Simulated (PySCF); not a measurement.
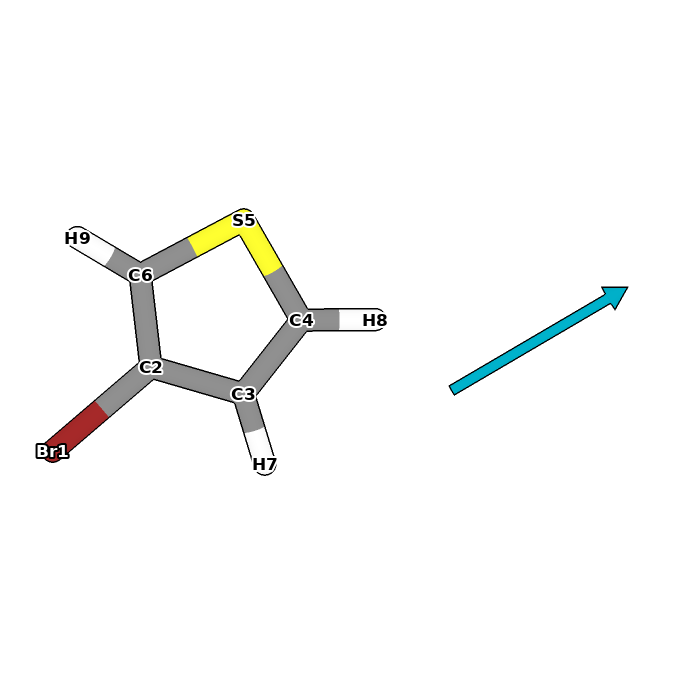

The arrow beside the molecule shows the direction of the dipole moment, from the negative to the positive end (its length means nothing). The geometry was computed by an optimisation with PBE0-D3(BJ)/def2-TZVP. No frequency run is at hand to confirm it as a minimum. Level of theory: WP04/pcSseg-2 in chloroform (IEF-PCM) (PySCF 2.14.0).

Question: How large is the dipole moment?

Answer: 1.64 D; it points from the side of Br1 to the side of H8 (the outermost atoms at the two ends).

Timing: the WP04/pcSseg-2 NMR shielding run behind this (9 atoms in its input) took 38 s on one thread of Arm Neoverse V1, with a peak memory of 1.4 GiB. The host was shared, so the time is rough.
